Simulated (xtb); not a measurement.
**[CoCl5F]3− ([CoFCl5]3-) at GFN2-xTB**

We compute the energy of [CoCl5F]3− ([CoFCl5]3-). 

The calculation is run with xtb 6.7.1 later snapshot.

3 further runs of the same task are left out: 3 set aside as unsound or not needed.

## 1. The structure to begin with

The species is [CoCl5F]3− (7 atoms), meant as a quintet with charge -3. As SMILES, `[F][Co-3]([Cl])([Cl])([Cl])([Cl])[Cl]`. Geometry: a GFN2-xTB relaxation, a rough one for these elements and not checked as a minimum.

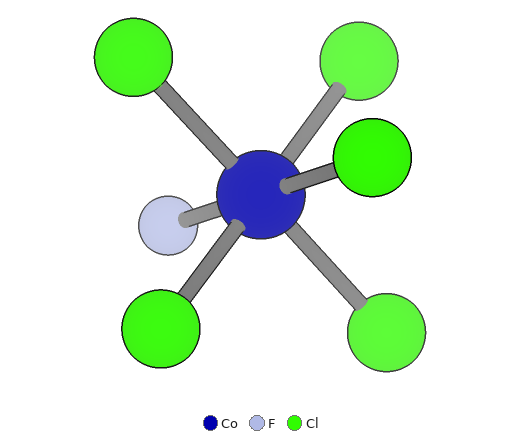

The structure, seen from a chosen angle (cobalt blue, fluorine light blue, chlorine green).

## 2. The energy at GFN2-xTB

xcontrol reads:

```
$chrg -3
$spin 4
$scc
   broydamp=0.05
$end
```

input.xyz reads:

```xyz
7

Co    -0.00102000     0.00000000     0.04526000
F     -0.02070000    -0.01106000     2.02910000
Cl     0.02412000     0.01252000    -2.33771000
Cl     2.38683000     0.00513000     0.08970000
Cl    -2.38756000    -0.00537000     0.04119000
Cl    -0.00762000     2.38632000     0.07965000
Cl     0.00594000    -2.38754000     0.05281000
```

On the command line:

```bash
$ xtb input.xyz -I xcontrol --scc | tee run.log
```

Log:

```text
* xtb version 6.7.1
   ID    Z sym.   atoms
    1   27 Co     1
    2    9 F      2
    3   17 Cl     3-7

           -------------------------------------------------
          |                Calculation Setup                |
           -------------------------------------------------

          program call               : xtb input.xyz -I xcontrol --scc
          coordinate file            : input.xyz
          omp threads                :                     1

molecular fragmentation (1/2 indicates fragments):
1111112
# atoms in fragment 1/2:     6     1
 fragment masses (1/2) :      219.74       35.45
CMA distance (Bohr)    :   5.256
constraining FC (au)   :  0.0500

           -------------------------------------------------
          |                 G F N 2 - x T B                 |
           -------------------------------------------------

      * Hamiltonian:
        H0-scaling (s, p, d)           1.850000    2.230000    2.230000
        zeta-weighting                 0.500000
      * Dispersion:
        s8                             2.700000
        a1                             0.520000
        a2                             5.000000
        s9                             5.000000
      * Repulsion:
        kExp                           1.500000    1.000000
        rExp                           1.000000
      * Coulomb:
        alpha                          2.000000
        third order                    shell-resolved
        anisotropic                    true
        a3                             3.000000
        a5                             4.000000
        cn-shift                       1.200000
        cn-exp                         4.000000
        max-rad                        5.000000

          ...................................................
          :                      SETUP                      :
          :.................................................:
          :  # basis functions                  64          :
          :  # atomic orbitals                  58          :
          :  # shells                           20          :
          :  # electrons                        54          :
          :  max. iterations                   250          :
          :  Hamiltonian                  GFN2-xTB          :
          :  restarted?                      false          :
          :  GBSA solvation                  false          :
          :  PC potential                    false          :
          :  electronic temp.          300.0000000     K    :
          :  accuracy                    1.0000000          :
          :  -> integral cutoff          0.2500000E+02      :
          :  -> integral neglect         0.1000000E-07      :
          :  -> SCF convergence          0.1000000E-05 Eh   :
          :  -> wf. convergence          0.1000000E-03 e    :
          :  Broyden damping             0.0500000          :
          :  net charge                         -3          :
          :  unpaired electrons                  4          :
          ...................................................

 iter      E             dE          RMSdq      gap      omega  full diag
   1    -31.6247700 -0.316248E+02  0.736E+00    8.45       0.0  T
   2    -31.6338626 -0.909255E-02  0.688E+00    8.71       1.0  T
   3    -31.3753555  0.258507E+00  0.869E+00   11.20       1.0  T
   4    -31.5607993 -0.185444E+00  0.600E+00   11.13       1.0  T
   5    -31.6231061 -0.623068E-01  0.473E+00   11.08       1.0  T
   6    -31.6900739 -0.669677E-01  0.174E+00   10.72       1.0  T
   7    -31.6821131  0.796078E-02  0.198E+00   10.45       1.0  T
   8    -31.6848681 -0.275506E-02  0.174E+00   10.51       1.0  T
   9    -31.6913447 -0.647653E-02  0.922E-01   10.68       1.0  T
  10    -31.6912858  0.588366E-04  0.881E-01   10.68       1.0  T
  11    -31.6893254  0.196039E-02  0.100E+00   10.57       1.0  T
  12    -31.6917411 -0.241565E-02  0.703E-01   10.65       1.0  T
  13    -31.6917432 -0.213970E-05  0.629E-01   10.69       1.0  T
  14    -31.6926761 -0.932865E-03  0.306E-01   10.73       1.0  T
  15    -31.6926577  0.183990E-04  0.290E-01   10.73       1.0  T
  16    -31.6928259 -0.168183E-03  0.187E-01   10.77       1.0  T
  17    -31.6928265 -0.589400E-06  0.183E-01   10.77       1.0  T
  18    -31.6928512 -0.247650E-04  0.147E-01   10.78       1.0  T
  19    -31.6928570 -0.576506E-05  0.137E-01   10.78       1.0  T
  20    -31.6928575 -0.496722E-06  0.136E-01   10.78       1.0  T
  21    -31.6928668 -0.929137E-05  0.117E-01   10.78       1.0  T
  22    -31.6928691 -0.235510E-05  0.112E-01   10.78       1.0  T
  23    -31.6928867 -0.175280E-04  0.569E-02   10.80       1.0  T
  24    -31.6928925 -0.578506E-05  0.747E-03   10.81       5.1  T
  25    -31.6928920  0.430118E-06  0.162E-02   10.81       2.3  T
  26    -31.6928917  0.317605E-06  0.196E-02   10.80       1.9  T
  27    -31.6928916  0.108333E-06  0.209E-02   10.80       1.8  T
  28    -31.6928922 -0.576643E-06  0.140E-02   10.80       2.7  T
  29    -31.6928926 -0.423305E-06  0.402E-03   10.80       9.4  T
  30    -31.6928926 -0.106475E-07  0.338E-03   10.80      11.2  T
  31    -31.6928926 -0.237030E-07  0.754E-05   10.80     501.4  T
  32    -31.6928926  0.502389E-10  0.143E-04   10.80     264.5  T

   *** convergence criteria satisfied after 32 iterations ***

         #    Occupation            Energy/Eh            Energy/eV
      -------------------------------------------------------------
         1        2.0000           -0.6374777             -17.3467
       ...           ...                  ...                  ...
        23        2.0000            0.0010424               0.0284
        24        2.0000            0.0010709               0.0291
        25        1.6122            0.0246004               0.6694
        26        1.1944            0.0263848               0.7180
        27        1.1935            0.0263905               0.7181
        28        1.0000            0.0536501               1.4599
        29        1.0000            0.0633740               1.7245 (HOMO)
        30                          0.4604483              12.5294 (LUMO)
        31                          0.4815755              13.1043
        32                          0.4816020              13.1051
        33                          0.4826082              13.1324
        34                          0.4826242              13.1329
       ...                                ...                  ...
        58                          1.2682188              34.5100
      -------------------------------------------------------------
                  HL-Gap            0.3970743 Eh           10.8049 eV
             Fermi-level            0.1434726 Eh            3.9041 eV

 SCC (total)                   0 d,  0 h,  0 min,  0.025 sec
 SCC setup                      ...        0 min,  0.000 sec (  0.302%)
 Dispersion                     ...        0 min,  0.000 sec (  0.097%)
 classical contributions        ...        0 min,  0.000 sec (  0.024%)
 integral evaluation            ...        0 min,  0.002 sec (  7.969%)
 iterations                     ...        0 min,  0.020 sec ( 77.307%)
 molecular gradient             ...        0 min,  0.003 sec ( 13.455%)
 printout                       ...        0 min,  0.000 sec (  0.794%)

         :::::::::::::::::::::::::::::::::::::::::::::::::::::
         ::                     SUMMARY                     ::
         :::::::::::::::::::::::::::::::::::::::::::::::::::::
         :: total energy             -31.691912584935 Eh    ::
         :: gradient norm              0.025032308232 Eh/a0 ::
         :: HOMO-LUMO gap             10.804941844233 eV    ::
         ::.................................................::
         :: SCC energy               -31.692875461807 Eh    ::
         :: -> isotropic ES            0.830936233815 Eh    ::
         :: -> anisotropic ES         -0.090111524042 Eh    ::
         :: -> anisotropic XC         -0.064336010975 Eh    ::
         :: -> dispersion             -0.012479084124 Eh    ::
         :: repulsion energy           0.000962876872 Eh    ::
         :: add. restraining           0.000000000000 Eh    ::
         :: total charge              -3.000000000191 e     ::
         :::::::::::::::::::::::::::::::::::::::::::::::::::::

           -------------------------------------------------
          |                Property Printout                |
           -------------------------------------------------

    * Orbital Energies and Occupations

         #    Occupation            Energy/Eh            Energy/eV
      -------------------------------------------------------------
         1        2.0000           -0.6374777             -17.3467
       ...           ...                  ...                  ...
        17        2.0000           -0.0070446              -0.1917
        18        2.0000           -0.0036591              -0.0996
        19        2.0000           -0.0016554              -0.0450
        20        2.0000           -0.0016453              -0.0448
        21        2.0000           -0.0011823              -0.0322
        22        2.0000            0.0007831               0.0213
        23        2.0000            0.0010424               0.0284
        24        2.0000            0.0010709               0.0291
        25        1.6122            0.0246004               0.6694
        26        1.1944            0.0263848               0.7180
        27        1.1935            0.0263905               0.7181
        28        1.0000            0.0536501               1.4599
        29        1.0000            0.0633740               1.7245 (HOMO)
        30                          0.4604483              12.5294 (LUMO)
        31                          0.4815755              13.1043
        32                          0.4816020              13.1051
        33                          0.4826082              13.1324
        34                          0.4826242              13.1329
        35                          0.4826522              13.1336
        36                          0.4826840              13.1345
        37                          0.4827141              13.1353
        38                          0.4827788              13.1371
        39                          0.4827899              13.1374
        40                          0.4828331              13.1386
       ...                                ...                  ...
        58                          1.2682188              34.5100
      -------------------------------------------------------------
                  HL-Gap            0.3970743 Eh           10.8049 eV
             Fermi-level            0.1434726 Eh            3.9041 eV

     #   Z          covCN         q      C6AA      α(0)
     1  27          4.036     0.717   131.651    23.508
     2   9          0.589    -0.521    15.208     4.599
     3  17          0.697    -0.645   120.725    16.805
     4  17          0.692    -0.638   120.421    16.783
     5  17          0.694    -0.637   120.407    16.782
     6  17          0.694    -0.637   120.406    16.782
     7  17          0.693    -0.638   120.416    16.783

 Mol. C6AA /au·bohr⁶  :       4883.713492
 Mol. C8AA /au·bohr⁸  :     226204.833500
 Mol. α(0) /au        :        112.042101

Wiberg/Mayer (AO) data.
largest (>0.10) Wiberg bond orders for each atom

 ---------------------------------------------------------------------------
     #   Z sym  total        # sym  WBO       # sym  WBO       # sym  WBO
 ---------------------------------------------------------------------------
     1  27      3.473 --     2      0.728     3      0.553     5      0.548
                             6      0.548     7      0.548     4      0.548
     2   9      0.801 --     1      0.728
     3  17      0.613 --     1      0.553
     4  17      0.612 --     1      0.548
     5  17      0.613 --     1      0.548
     6  17      0.613 --     1      0.548
     7  17      0.613 --     1      0.548
 ---------------------------------------------------------------------------

Topologies differ in total number of bonds
Writing topology from bond orders to xtbtopo.mol

molecular dipole:
                 x           y           z       tot (Debye)
 q only:       -0.010      -0.001       0.595
   full:       -0.013      -0.004       0.994       2.527
molecular quadrupole (traceless):
                xx          xy          yy          xz          yz          zz
 q only:       -2.835       0.023      -2.817      -0.083      -0.055       5.652
  q+dip:       -6.229       0.029      -6.216      -0.186      -0.113      12.444
   full:       -6.073       0.029      -6.060      -0.182      -0.110      12.133

           -------------------------------------------------
          | TOTAL ENERGY              -31.691912584935 Eh   |
          | GRADIENT NORM               0.025032308232 Eh/α |
          | HOMO-LUMO GAP              10.804941844233 eV   |
           -------------------------------------------------

------------------------------------------------------------------------
------------------------------------------------------------------------
 total:
 * wall-time:     0 d,  0 h,  0 min,  0.034 sec
 *  cpu-time:     0 d,  0 h,  0 min,  0.034 sec
 * ratio c/w:     1.000 speedup
 SCF:
 * wall-time:     0 d,  0 h,  0 min,  0.026 sec
 *  cpu-time:     0 d,  0 h,  0 min,  0.026 sec
 * ratio c/w:     0.999 speedup
```

Standard error:

```text
normal termination of xtb
```

Run time: 0.046 s. Hardware: 1 thread of Arm Neoverse V1, shared host.

## 3. What came out

Level: GFN2-xTB.

| quantity | value |
| --- | --- |
| total energy | -31.69191 Eh |
| HOMO energy (partly filled) | 1.72 eV |
| LUMO energy | 12.53 eV |
| dispersion energy | -32.76 kJ/mol |
| mean polarisability (D4 model) | 112.0 bohr³ |

What this shows: Mulliken charges run from -0.65 on Cl3 to +0.72 on Co1. The HOMO lies at positive energy, 1.72 eV: the electron is unbound at this level or held by a compact basis; values depend on the basis.
